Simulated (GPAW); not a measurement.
# GeS (honeycomb monolayer): G0W0 with GPAW, start to end, part 2 of 2

Wanted: ground state, empty states, screening and self-energy for GeS (honeycomb monolayer).

GPAW 26.7.0; LDA and many-body steps on it, plane waves. Known limits of the many-body steps: not at the basis limit; no spin-orbit coupling.

So far. Step 3 (Ground state): The gap is indirect, with the least direct gap 0.19 eV higher. Step 4 (Empty states on the mesh, 12×12×1 mesh, 192 bands): On this mesh the gap is 2.477 eV.

**5. Screening and self-energy, 12×12×1 mesh, 84 bands, screening to 48 eV**

G0W0 replaces the xc potential by the self-energy, built once from these orbitals. Only a window of levels is corrected, while the sums run over the empty bands that the input names.

This step: G0W0 on LDA, plane waves, PAW.

File run.py:

```python
import json
import numpy as np
from gpaw.mpi import world
from gpaw.response.g0w0 import G0W0

gw = G0W0('full.gpw',
    filename='gw',
    kpts=[0, 6, 8, 12],
    bands=(3, 7),
    ecut=48,
    nbands=84,
    truncation='2D',
    integrate_gamma='sphere',
    q0_correction=True,
    frequencies={'type': 'nonlinear', 'domega0': 0.15, 'omega2': 15.0},
    eta=0.1,
    nblocksmax=True)
gw.calculate()
res = {mode: {k: v for k, v in r.items() if k != 'sigma_eskwn'}
       for mode, r in gw.all_results.items()}

if world.rank == 0:
    with open('result.json', 'w') as f:
        json.dump(res, f, default=lambda x: x.tolist())
```

On the command line:

```
> mpirun -n 4 gpaw python run.py
```

Numbers of over 12 decimals in the logs are rounded to 6 here.

The log of the run:

```text
Using integrator: PointIntegrator
NonLinearFrequencyDescriptor(from 0.000 to 61.556 eV, 153 points)
Nonperiodic BCs:  [False False  True]
Using integrator: PointIntegrator
NonLinearFrequencyDescriptor(from 0.000 to 61.556 eV, 153 points)
Nonperiodic BCs:  [False False  True]
Applying analytical 2D correction to W:
    Evaluating Gamma point contribution to W on a 11x11x1 grid
  ___  _ _ _
 |   || | | |
 | | || | | |
 |__ ||_____|
 |___|

BZ k-points: Symmetries present (total): 6

  [... matrices ...]
144 k-points: 12 x 12 x 1 Monkhorst-Pack grid + [1/24,1/24,0.000000]
19 k-points in the irreducible part of the Brillouin zone
       k-points in crystal coordinates                weights
   0:    -0.00000000   -0.00000000    0.00000000          1/144
   1:     0.08333333   -0.00000000    0.00000000          6/144
   2:     0.16666667   -0.08333333    0.00000000          6/144
   3:     0.16666667   -0.00000000    0.00000000          6/144
   4:     0.25000000   -0.08333333    0.00000000         12/144
   5:     0.25000000   -0.00000000    0.00000000          6/144
   6:     0.33333333   -0.16666667    0.00000000          6/144
   7:     0.33333333   -0.08333333    0.00000000         12/144
   8:     0.33333333   -0.00000000    0.00000000          6/144
   9:     0.33333333    0.33333333    0.00000000          2/144
          ...
  18:     0.50000000    0.50000000    0.00000000          3/144

Distributing spins, k-points and bands (1 x 4 x 4) over 1 process
Number of blocks: 4

Quasi particle states:
k-points (IBZ indices): [0, 6, 8, 12]
Band range: (3, 7)
  [... matrices ...]
Computational parameters:
Plane wave cut-off: 48 eV
Number of bands: 84
Coulomb cutoff: 2D
Broadening: 0.1 eV

fxc modes: GW
Kernel: RPA
Using full-frequency real axis integration
Summing all q:

Calculating screened Coulomb potential
2D Coulomb truncation
NonLinearFrequencyDescriptor(from 0.000 to 61.556 eV, 153 points)
Removing empty qpoint cache files...

Calculating chi0 body with:
    Ground state adapter containing:
    Number of spins: 1
    Number of kpoints: 144
    Number of irreducible kpoints: 19
    Number of completely occupied states: 5
    Number of partially occupied states: 5
    Occupied states memory: 1.38427734375 M / cpu

    Linear response parametrization:
    q_c: [-2.0816681711721685e-17, -2.0816681711721685e-17, 0.0]
    Number of frequency points: 153
    Planewave cutoff: 48.0
    Number of bands: 84
    Number of planewaves: 79
    Broadening (eta): 0.1
    comm.size: 4
    kncomm.size: 1
    blockcomm.size: 4

    Memory estimate of potentially large arrays:
        chi0_wGG: 3.642551 M / cpu
Integrating chi0 body.

Symmetries of q_c:
    Direct symmetries (Uq -> q): 6
    Indirect symmetries (TUq -> q): 6
In total 12 allowed symmetries.

  [... matrices ...]
19 groups of equivalent kpoints. 86.805556% reduction.

Integral kind: spectral function
Integrating chi0 head and wings.

Symmetries of q_c:
    Direct symmetries (Uq -> q): 6
    Indirect symmetries (TUq -> q): 6
In total 12 allowed symmetries.

  [... matrices ...]
19 groups of equivalent kpoints. 86.805556% reduction.

Integral kind: spectral function wings

Calculating chi0 body with:
    Ground state adapter containing:
    Number of spins: 1
    Number of kpoints: 144
    Number of irreducible kpoints: 19
    Number of completely occupied states: 5
    Number of partially occupied states: 5
[... the further q-points ...]

Results:
f:      Occupation numbers
eps:     KS-eigenvalues [eV]
vxc:     KS vxc [eV]
exx:     Exact exchange [eV]
sigma:   Self-energies [eV]
dsigma:  Self-energy derivatives
Z:       Renormalization factors
qp:      QP-energies [eV]

k-point 0 (0): (-0.000, -0.000, 0.000)                GW
band       f     eps     vxc     exx   sigma  dsigma       Z      qp
                                                                   GW
   3   1.000  -2.549 -16.287 -18.309   1.769  -0.337   0.748  -2.738
   4   1.000  -2.549 -16.287 -18.309   1.769  -0.337   0.748  -2.738
   5   0.000   1.096 -13.544  -8.866  -2.918  -0.279   0.782   2.472
   6   0.000   3.166 -14.241  -8.693  -3.522  -0.365   0.733   4.650

k-point 1 (6): (0.333, -0.167, 0.000)                GW
band       f     eps     vxc     exx   sigma  dsigma       Z      qp
                                                                   GW
   3   1.000  -4.409 -14.731 -17.310   2.155  -0.389   0.720  -4.714
   4   1.000  -2.381 -13.757 -15.827   1.518  -0.345   0.743  -2.791
   5   0.000   1.156 -13.393  -8.952  -2.733  -0.322   0.757   2.448
   6   0.000   2.602 -12.459  -7.456  -3.314  -0.366   0.732   3.839

k-point 2 (8): (0.333, -0.000, 0.000)                GW
band       f     eps     vxc     exx   sigma  dsigma       Z      qp
                                                                   GW
   3   1.000  -3.806 -15.425 -17.903   2.097  -0.363   0.733  -4.086
   4   1.000  -2.559 -14.158 -16.204   1.555  -0.355   0.738  -2.922
   5   0.000   0.105 -12.229  -8.074  -2.622  -0.294   0.773   1.290
   6   0.000   2.428 -11.796  -6.988  -3.267  -0.334   0.750   3.584

k-point 3 (12): (0.417, -0.000, 0.000)                GW
band       f     eps     vxc     exx   sigma  dsigma       Z      qp
                                                                   GW
   3   1.000  -4.037 -15.312 -17.884   2.170  -0.371   0.730  -4.330
   4   1.000  -3.004 -14.045 -16.102   1.589  -0.367   0.731  -3.346
   5   0.000   0.097 -12.305  -8.234  -2.603  -0.300   0.769   1.226
   6   0.000   1.932 -11.720  -7.114  -3.068  -0.316   0.760   3.101
```

The job ended after 2.5 min (4 MPI ranks of Arm Neoverse V1, shared host; peak memory 1.5 GiB; 10 min of CPU time).

Numbers from this step:

| Item | Value |
| --- | --- |
| G0W0 gap on the mesh | 3.965 eV |
| least direct G0W0 gap on the computed points | 4.212 eV |
| Z at the valence top | 0.7479 |
| Z at the conduction bottom | 0.7692 |
| starting gap on the mesh | 2.477 eV |
| k of the valence top | 0, 0, 0 |
| k of the conduction bottom | 0.4167, 0, 0 |

The gap on the mesh goes from 2.48 eV to 3.96 eV, a correction of +1.49 eV.

Limits: finite bands, cutoff and mesh; no spin-orbit coupling. v1 is the top filled band, c1 the lowest empty one. The levels before and after the correction (eV, zero at the valence-band top of each column):

```tsv
	conduction bottom	valence top
Kohn-Sham	2.48	0.00
G0W0	3.96	0.00
```

```tsv
	level	energy (eV)
Kohn-Sham	Γ v2-v1	-0.169
Kohn-Sham	Γ c1	3.477
Kohn-Sham	Γ c2	5.547
Kohn-Sham	(0.417 0 0) v2	-1.656
Kohn-Sham	(0.417 0 0) v1	-0.624
Kohn-Sham	(0.417 0 0) c1	2.477
Kohn-Sham	(0.417 0 0) c2	4.313
G0W0	Γ v2-v1	0.000
G0W0	Γ c1	5.210
G0W0	Γ c2	7.389
G0W0	(0.417 0 0) v2	-1.592
G0W0	(0.417 0 0) v1	-0.608
G0W0	(0.417 0 0) c1	3.965
G0W0	(0.417 0 0) c2	5.839
```

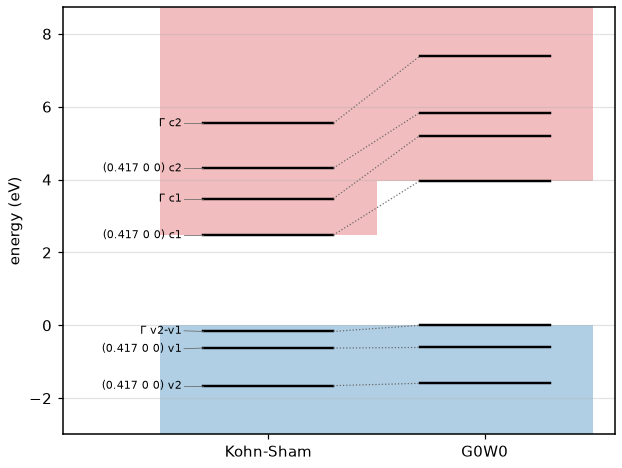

Levels before and after the correction. Shaded: valence and conduction bands.

**6. Where the time went**

Times are wall times on 4 MPI ranks of Arm Neoverse V1, shared host, good to a factor of about two.

```tsv
step	time	share	memory (GiB)
relaxation	37 s	14 %	0.89
ground state	5.6 s	2 %	0.63
empty states on the mesh	75 s	28 %	2.5
screening and self-energy	2.5 min	56 %	1.5
```

**7. Summary of results**

```yaml
lda_gap: 2.48 eV, indirect
g0w0_gap_on_the_mesh: 3.96 eV
gw_settings: 12×12×1 mesh, 84 bands, screening to 48 eV, full frequency, Hilbert transform
known_limits: not at the basis limit; no spin-orbit coupling
```

G0W0 moves the gap on the mesh from 2.48 eV to 3.96 eV (+1.49 eV), with Z of 0.75 and 0.77 at the edges. The dearest step here is «screening and self-energy». Bands and cutoff are finite, so the gap is not at the basis limit. The miss can reach some tenths of an eV and take either sign; the mesh is an error of its own. These stock PAW sets were not made for GW; the filled d or f shell of Ge lies in the frozen core, which bears on start and correction. The many-body steps are scalar-relativistic: spin-orbit coupling is not in them.

[Paths, hosts, dates, memory and timing lines, banners, echoed tables and standing remarks are left out of the program output.]

[Logs are printed without paths, hosts, clocks, repeated set-up lines and the standing remarks that a program may print on its own settings, such as how far it seeks lower states.]

[Runs of the session that timed out or met a known fault of the program may be left out.]

[Hosts, paths, dates, database ids (printed as entryN), source tags and the programs' standing remarks are cut or masked in the printed files.]
